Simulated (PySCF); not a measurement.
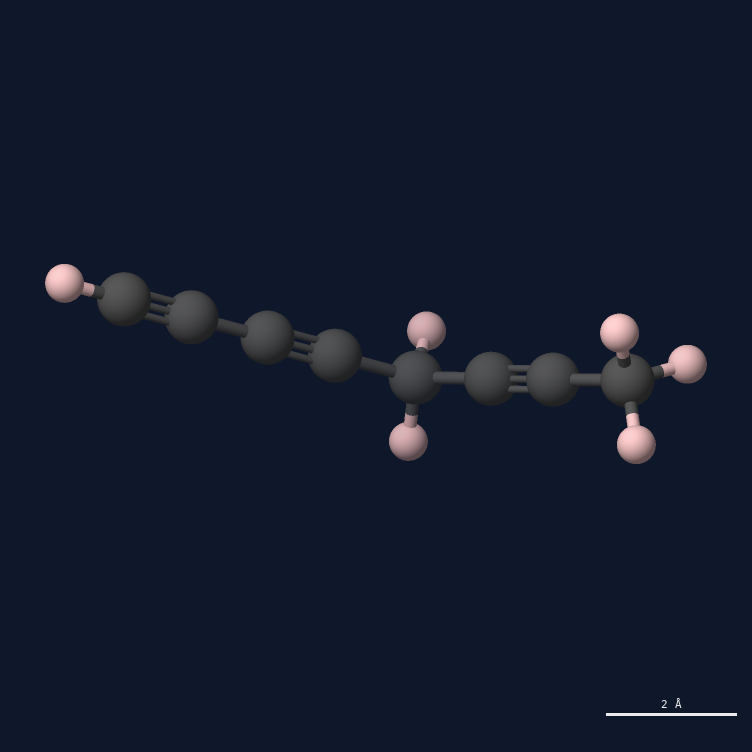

Ball-and-stick drawing of a structure. Multiple sticks mark multiple bonds (one Kekulé form). Colours: carbon dark grey, hydrogen pink.

Identify the structure.

It has 14 atoms: 8 carbon and 6 hydrogen (C8H6). SMILES: `C#CC#CCC#CC`. It has no ring. Among its groups: alkyne. Coordination: 6 C linear; 2 C tetrahedral.

The parts below concern this one geometry. Atoms keep their numbers from picture to picture. The computed structure is the end point of a PBE0-D3(BJ)/def2-SVP optimisation. No frequency run is at hand to confirm it as a minimum.

Electronic properties

No frequency run is at hand to confirm it as a minimum. Method: CAM-B3LYP/def2-SVPD in water (IEF-PCM) (PySCF 2.14.0). Excitations: vertical, linear response.

Computed properties:

- dipole moment: 1.50 D
- HOMO energy (Kohn–Sham orbital): −8.55 eV
- LUMO energy (Kohn–Sham orbital): 0.28 eV
- HOMO–LUMO gap: 8.83 eV
- mean static polarisability: 131.4 bohr³
- lowest vertical singlet excitation: 4.72 eV
- its oscillator strength: 0.000
- brightest of the 6 lowest singlets: 6.65 eV
- its oscillator strength: 0.16

Bond orders

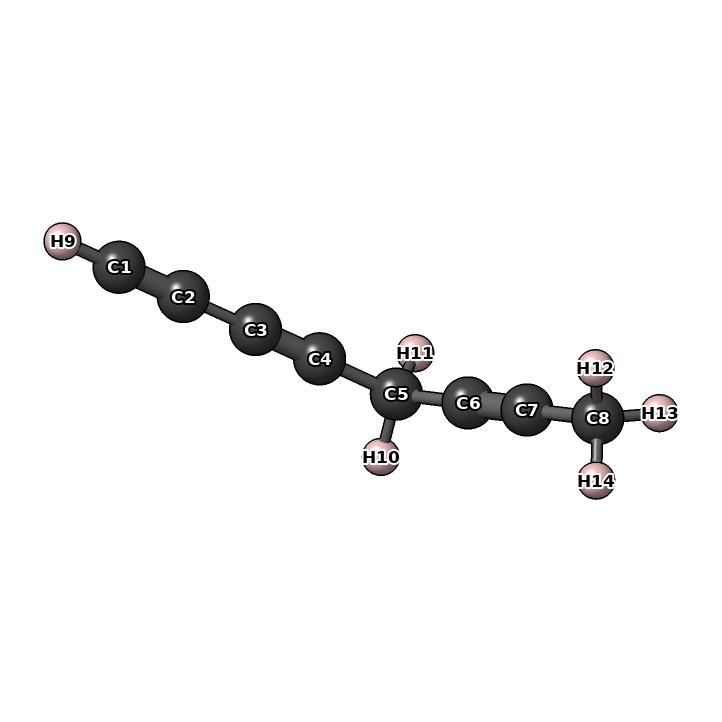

The thickness of each stick grows with its Mayer bond order. No frequency run is at hand to confirm it as a minimum. Computed with PBE0/pcSseg-1 in dimethylsulfoxide (IEF-PCM) (PySCF 2.14.0).

List the Mayer bond orders of C1–C2, C1–H9, C2–C3, C3–C4, C4–C5, C5–C6, C5–H10, C6–C7, C7–C8, C8–H12, C8–H13, C8–H14 (one bond of each equivalent set).

```tsv
bond	Mayer order	length (Å)
C1–C2	2.27	1.217
C1–H9	1.12	1.074
C2–C3	0.94	1.372
C3–C4	2.19	1.217
C4–C5	1.14	1.460
C5–C6	1.12	1.463
C5–H10	0.89	1.105
C6–C7	2.60	1.211
C7–C8	1.23	1.454
C8–H12	0.92	1.101
C8–H13	0.92	1.101
C8–H14	0.92	1.101
```

NMR shielding

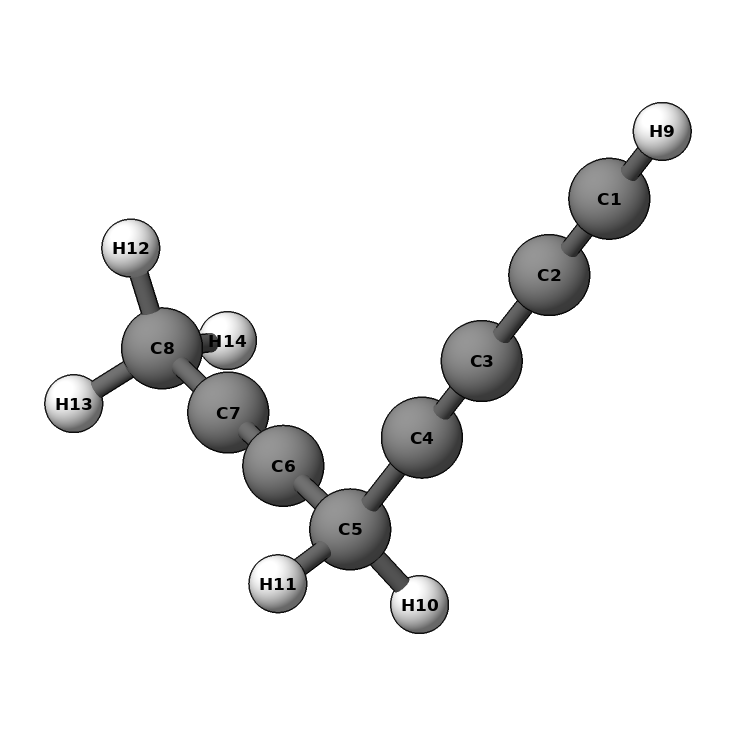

No frequency run is at hand to confirm it as a minimum. Level of theory: GIAO PBE0/pcSseg-1 NMR shielding, non-relativistic, IEF-PCM dimethylsulfoxide (PySCF 2.14.0). Principal shieldings σ11 ≤ σ22 ≤ σ33, span Ω = σ33 − σ11, skew κ = 3(σiso − σ22)/Ω.

Give the shielding tensors of the C atoms.

| atom | σ11 | σ22 | σ33 | σiso | Ω | κ |
| --- | --- | --- | --- | --- | --- | --- |
| C1 | 29.9 | 32.4 | 269.1 | 110.5 | 239.1 | 0.98 |
| C2 | 24.7 | 25.0 | 290.2 | 113.3 | 265.5 | 1.00 |
| C3 | 39.4 | 40.5 | 264.2 | 114.7 | 224.8 | 0.99 |
| C4 | 9.0 | 9.2 | 300.6 | 106.3 | 291.6 | 1.00 |
| C5 | 158.8 | 172.2 | 188.8 | 173.3 | 29.9 | 0.11 |
| C6 | 24.1 | 26.4 | 277.1 | 109.2 | 253.0 | 0.98 |
| C7 | 12.8 | 14.6 | 268.6 | 98.7 | 255.9 | 0.99 |
| C8 | 172.7 | 172.8 | 197.6 | 181.0 | 24.9 | 0.99 |

Shieldings and span in ppm.

Wall-clock times with 14 atoms in the input: PBE0/pcSseg-1 NMR shielding, 27 s; PBE0-D3(BJ)/def2-SVP geometry optimisation, 51 s; TDDFT CAM-B3LYP/def2-SVPD, 56 s. They ran on one thread (processor not recorded). The times give a sense of scale, and aren't a controlled comparison.
